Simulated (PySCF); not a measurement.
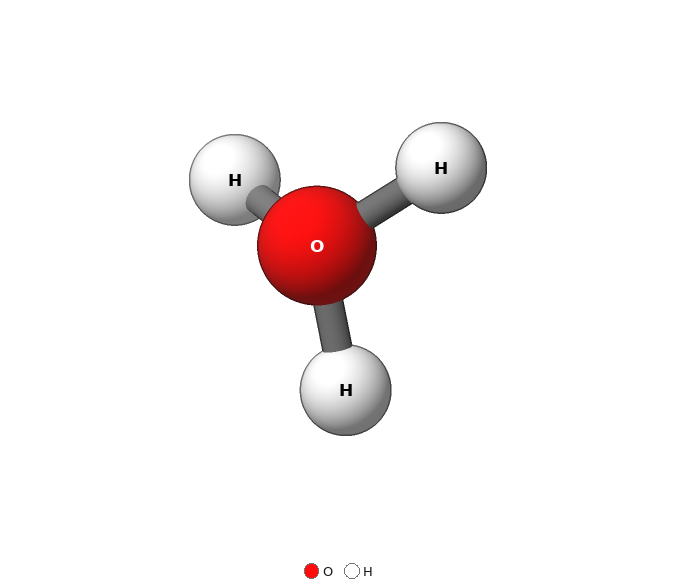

A ball-and-stick model of a molecule.

State: charge +1, singlet. The geometry was computed by an optimisation with PBE0-D3(BJ)/def2-SVP. No frequency run is at hand to confirm it as a minimum.

Describe the molecule.

It has 4 atoms: 3 hydrogen and 1 oxygen (H3O(+)). Its SMILES string is `[OH3+]`. This geometry has C3v symmetry. Coordination: 1 O trigonal pyramidal.

Time and hardware: the PBE0-D3(BJ)/def2-SVP geometry optimisation behind this (4 atoms in its input) needed 1.1 s (wall time) on one thread (processor not recorded).
